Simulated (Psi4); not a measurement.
## Geometry relaxation, with input and output: CH₃AlN (charge −1) (part 1 of 2)

- system: CH₃AlN, charge −1, SMILES [H][Al-]([H])([H])[C]#N
- method: M06-2X/def2-SVP, RKS (Psi4 1.11)

The geometry comes from this level: GFN2-xTB.

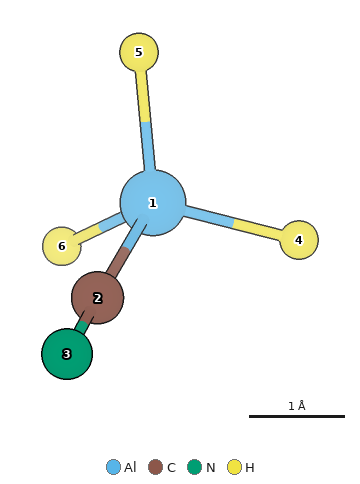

Fig. 1: The structure as given in the input (ball-and-stick view, seen at an oblique angle; atoms are numbered from 1 in the order of the input). Sticks mark near contacts. Bond lengths as drawn: Al–C 2.03 Å, Al–H 1.61 to 1.62 Å and C–N 1.16 Å.

Input (run.py)
```python
import numpy as np
from ase.calculators.psi4 import Psi4
from ase import Atoms
from ase.optimize import BFGS

atoms = Atoms(['Al', 'C', 'N', 'H', 'H', 'H'], positions=[
    [-0.006940, 0.007910, -0.620420],
    [0.003570, -0.008410, 1.405440],
    [0.029370, -0.033690, 2.563760],
    [1.527250, 0.022600, -1.121070],
    [-0.786890, 1.336660, -1.107190],
    [-0.766370, -1.325080, -1.120530],
])
calc = Psi4(atoms=atoms, method='m06-2x', basis='def2-SVP', memory='1600MB', num_threads=1, charge=-1, multiplicity=1, label='calc', reference='rks')
atoms.calc = calc

opt = BFGS(atoms)
done = opt.run(fmax=0.01, steps=60)
print('converged:', done)
for s, p in zip(atoms.symbols, atoms.positions):
    print(f'{s:2s} {p[0]:12.6f} {p[1]:12.6f} {p[2]:12.6f}')
```

Hardware: 1 thread of Intel Xeon (Sapphire Rapids), 192 GiB of memory available, shared host.

Launched with:
```bash
python run.py
```

The program's output
```
gradient() will perform analytic gradient computation.

   => Loading Basis Set <=

    Name: DEF2-SVP
    Role: ORBITAL
    Keyword: BASIS

         ---------------------------------------------------------
                                   SCF
                              RKS Reference
                        1 Threads,   1525 MiB Core
         ---------------------------------------------------------

  ==> Geometry <==

    Molecular point group: c1
    Full point group: C1

    Geometry (in Angstrom), charge = -1, multiplicity = 1:

       Center              X                  Y                   Z               Mass
    ------------   -----------------  -----------------  -----------------  -----------------
         AL          -0.010920353379     0.013374299222    -1.210597987500    26.981538530000
         C            0.005781909584    -0.007314170177     0.826144821864    12.000000000000
         N            0.019014570527    -0.023157872155     1.986993509409    14.003074004430
         H            1.536012910283     0.028987198748    -1.685480817762     1.007825032230
         H           -0.798073517315     1.352365324475    -1.665400339857     1.007825032230
         H           -0.778618495489    -1.330557724244    -1.683682000276     1.007825032230

  Running in c1 symmetry.

  Rotational constants: A =      2.32269  B =      0.14635  C =      0.14635 [cm^-1]
  Rotational constants: A =  69632.62021  B =   4387.58573  C =   4387.41423 [MHz]
  Nuclear repulsion =   73.835504242044522

  Charge       = -1
  Multiplicity = 1
  Electrons    = 30
  Nalpha       = 15
  Nbeta        = 15

  ==> Algorithm <==

  SCF Algorithm Type is DF.
  DIIS enabled.
  MOM disabled.
  Fractional occupation disabled.
  Guess Type is SAD.
  Energy threshold   = 1.00e-08
  Density threshold  = 1.00e-08
  Integral threshold = 1.00e-12

  ==> Primary Basis <==

  Basis Set: DEF2-SVP
    Blend: DEF2-SVP
    Number of shells: 29
    Number of basis functions: 61
    Number of Cartesian functions: 64
    Spherical Harmonics?: true
    Max angular momentum: 2

  ==> DFT Potential <==

   => LibXC <=

    Version 7.1.2

   => Composite Functional: M06-2X <=

    Deriv               =              1
    GGA                 =           TRUE
    Meta                =           TRUE

    Exchange Hybrid     =           TRUE
    MP2 Hybrid          =          FALSE

   => Exchange Functionals <=

    1.0000   XC_HYB_MGGA_X_M06_2X

   => Exact (HF) Exchange <=

    0.5400               HF

   => Correlation Functionals <=

    1.0000   XC_MGGA_C_M06_2X

   => LibXC Density Thresholds  <==

    XC_MGGA_C_M06_2X:  1.00E-12
    XC_HYB_MGGA_X_M06_2X:  1.00E-15

   => Molecular Quadrature <=

    Radial Scheme          =       TREUTLER
    Pruning Scheme         =           NONE
    Nuclear Scheme         =       TREUTLER

    Blocking Scheme        =         OCTREE
    BS radius alpha        =              1
    Pruning alpha          =              1
    Radial Points          =             75
    Spherical Points       =            302
    Total Points           =         131214
    Total Blocks           =           1024
    Max Points             =            256
    Max Functions          =             61
    Weights Tolerance      =       1.00E-15

   => Loading Basis Set <=

    Name: (DEF2-SVP AUX)
    Role: JKFIT
    Keyword: DF_BASIS_SCF

  ==> Integral Setup <==

  DFHelper Memory: AOs need 0.011 GiB; user supplied 0.645 GiB.
  SCF_SUBTYPE=INCORE selected. In-core MEM_DF algorithm will be used.
  Using in-core AOs.

  ==> MemDFJK: Density-Fitted J/K Matrices <==

    J tasked:                   Yes
    K tasked:                   Yes
    wK tasked:                   No
    Memory [MiB]:               660
    Algorithm:                 Core
    Schwarz Cutoff:           1E-12
    Mask sparsity (%):       1.1825
    Fitting Condition:        1E-10

   => Auxiliary Basis Set <=

  Basis Set: (DEF2-SVP AUX)
    Blend: DEF2-UNIVERSAL-JKFIT
    Number of shells: 106
    Number of basis functions: 334
    Number of Cartesian functions: 397
    Spherical Harmonics?: true
    Max angular momentum: 4

  Cached 100.0% of DFT collocation blocks in 0.472 [GiB].

  Minimum eigenvalue in the overlap matrix is 3.5615560253E-03.
  Reciprocal condition number of the overlap matrix is 8.6851002087E-04.
    Using symmetric orthogonalization.

  ==> Pre-Iterations <==

  SCF Guess: Superposition of Atomic Densities via on-the-fly atomic UHF (no occupation information).

   -------------------------
    Irrep   Nso     Nmo
   -------------------------
     A         61      61
   -------------------------
    Total      61      61
   -------------------------

  ==> Iterations <==

                           Total Energy        Delta E     RMS |[F,P]|

   @DF-RKS iter SAD:  -335.86157710806708   -3.35862e+02   0.00000e+00
   @DF-RKS iter   1:  -336.83940052567880   -9.77823e-01   6.28550e-03 ADIIS/DIIS
   @DF-RKS iter   2:  -336.87720636141938   -3.78058e-02   5.60435e-03 ADIIS/DIIS
   @DF-RKS iter   3:  -336.92266561819321   -4.54593e-02   2.24987e-03 ADIIS/DIIS
   @DF-RKS iter   4:  -336.93143506760276   -8.76945e-03   3.14844e-04 ADIIS/DIIS
   @DF-RKS iter   5:  -336.93161621772521   -1.81150e-04   5.13181e-05 DIIS
   @DF-RKS iter   6:  -336.93162422975109   -8.01203e-06   8.57426e-06 DIIS
   @DF-RKS iter   7:  -336.93162443478104   -2.05030e-07   6.92810e-07 DIIS
   @DF-RKS iter   8:  -336.93162443761719   -2.83615e-09   1.36433e-07 DIIS
   @DF-RKS iter   9:  -336.93162443766511   -4.79190e-11   1.59612e-08 DIIS
   @DF-RKS iter  10:  -336.93162443766562   -5.11591e-13   2.20827e-09 DIIS
  Energy and wave function converged.

  ==> Post-Iterations <==

   Electrons on quadrature grid:
      Ntotal   =   29.9999938296 ; deviation = -6.170e-06

    Orbital Energies [Eh]
    ---------------------

    Doubly Occupied:

       1A    -56.637937     2A    -14.564052     3A    -10.367882
       4A     -4.158571     5A     -2.664060     6A     -2.662713
       7A     -2.662708     8A     -0.794660     9A     -0.355685
      10A     -0.265827    11A     -0.219179    12A     -0.219158
      13A     -0.203549    14A     -0.150122    15A     -0.150058

    Virtual:

      16A      0.233550    17A      0.233748    18A      0.240841
      19A      0.278583    20A      0.321805    21A      0.322294
      22A      0.366479    23A      0.459261    24A      0.502135
      25A      0.502164    26A      0.670248    27A      0.670414
      28A      0.678263    29A      0.701081    30A      0.701246
      31A      0.808045    32A      0.825210    33A      0.825254
      34A      0.889075    35A      0.935172    36A      1.025189
      37A      1.077005    38A      1.077358    39A      1.106587
      40A      1.106752    41A      1.251157    42A      1.421540
      43A      1.643308    44A      1.731859    45A      1.731992
      46A      1.823941    47A      1.855794    48A      1.855939
      49A      1.898247    50A      1.898545    51A      1.971954
      52A      1.972473    53A      2.091852    54A      2.285827
      55A      2.286223    56A      2.511592    57A      2.511619
      58A      2.810690    59A      3.094514    60A      3.094528
      61A      3.524485

    Final Occupation by Irrep:
              A
    DOCC [    15 ]
    NA   [    15 ]
    NB   [    15 ]

  @DF-RKS Final Energy:  -336.93162443766562

   => Energetics <=

    Nuclear Repulsion Energy =             73.8355042420445216
    One-Electron Energy =                -616.8266359101485250
    Two-Electron Energy =                 221.4316562368972541
    DFT Exchange-Correlation Energy =     -15.3721490064588409
    Empirical Dispersion Energy =           0.0000000000000000
    VV10 Nonlocal Energy =                  0.0000000000000000
    Total Energy =                       -336.9316244376656186

Computation Completed

Properties will be evaluated at   0.000000,   0.000000,   0.000000 [a0]

Properties computed using the SCF density matrix

 Multipole Moments:

 ------------------------------------------------------------------------------------
     Multipole            Electronic (a.u.)      Nuclear  (a.u.)        Total (a.u.)
 ------------------------------------------------------------------------------------

 L = 1.  Multiply by 2.5417464519 to convert [e a0] to [Debye]
 Dipole X            :          0.0277873           -0.0280629           -0.0002756
 Dipole Y            :         -0.0356024            0.0352823           -0.0003201
 Dipole Z            :          3.9880839           -3.6027884            0.3852955
 Magnitude           :                                                    0.3852957

 ------------------------------------------------------------------------------------

	total time  =         13 seconds =       0.22 minutes

         ------------------------------------------------------------
                                   SCF GRAD
         ------------------------------------------------------------

  ==> Geometry <==

    Molecular point group: c1
    Full point group: C1

    Geometry (in Angstrom), charge = -1, multiplicity = 1:

       Center              X                  Y                   Z               Mass
    ------------   -----------------  -----------------  -----------------  -----------------
         AL          -0.010920353379     0.013374299222    -1.210597987500    26.981538530000
         C            0.005781909584    -0.007314170177     0.826144821864    12.000000000000
         N            0.019014570527    -0.023157872155     1.986993509409    14.003074004430
         H            1.536012910283     0.028987198748    -1.685480817762     1.007825032230
         H           -0.798073517315     1.352365324475    -1.665400339857     1.007825032230
         H           -0.778618495489    -1.330557724244    -1.683682000276     1.007825032230

  Nuclear repulsion =   73.835504242044522

  ==> Basis Set <==

  Basis Set: DEF2-SVP
    Blend: DEF2-SVP
    Number of shells: 29
    Number of basis functions: 61
    Number of Cartesian functions: 64
    Spherical Harmonics?: true
    Max angular momentum: 2

  ==> DFJKGrad: Density-Fitted SCF Gradients <==

    Gradient:                    1
    J tasked:                  Yes
    K tasked:                  Yes
    wK tasked:                  No
    Integrals threads:           1
    Memory [MiB]:             1144
    Schwarz Cutoff:          1E-12
    Fitting Condition:       1E-10

   => Auxiliary Basis Set <=

  Basis Set: (DEF2-SVP AUX)
    Blend: DEF2-UNIVERSAL-JKFIT
    Number of shells: 106
    Number of basis functions: 334
    Number of Cartesian functions: 397
    Spherical Harmonics?: true
    Max angular momentum: 4

  ==> DFT Potential <==

   => LibXC <=

    Version 7.1.2

   => Composite Functional: M06-2X <=

    Deriv               =              1
    GGA                 =           TRUE
    Meta                =           TRUE

    Exchange Hybrid     =           TRUE
    MP2 Hybrid          =          FALSE

   => Exchange Functionals <=

    1.0000   XC_HYB_MGGA_X_M06_2X

   => Exact (HF) Exchange <=

    0.5400               HF

   => Correlation Functionals <=

    1.0000   XC_MGGA_C_M06_2X

   => LibXC Density Thresholds  <==

    XC_MGGA_C_M06_2X:  1.00E-12
    XC_HYB_MGGA_X_M06_2X:  1.00E-15

   => Molecular Quadrature <=

    Radial Scheme          =       TREUTLER
    Pruning Scheme         =           NONE
    Nuclear Scheme         =       TREUTLER

    Blocking Scheme        =         OCTREE
    BS radius alpha        =              1
    Pruning alpha          =              1
    Radial Points          =             75
    Spherical Points       =            302
    Total Points           =         131214
    Total Blocks           =           1024
    Max Points             =            256
    Max Functions          =             61
    Weights Tolerance      =       1.00E-15

  -Total Gradient:
     Atom            X                  Y                   Z
    ------   -----------------  -----------------  -----------------
       1       -0.000083282035     0.000097606352    -0.000099203446
       2        0.000039356918    -0.000037760137    -0.000084683237
       3        0.000043899856    -0.000048571834    -0.000147525039
       4       -0.000022403413     0.000017974326     0.000073627263
       5        0.000010412764    -0.000012930538    -0.000119406834
       6        0.000010333014     0.000026536001    -0.000017708219

	total time  =          3 seconds =       0.05 minutes
```

Time and hardware: the Psi4 run behind this (6 atoms in its input) took 3.4 min on one thread of Intel Xeon Platinum 8488C (Sapphire Rapids). The machine was shared, so the time is rough.
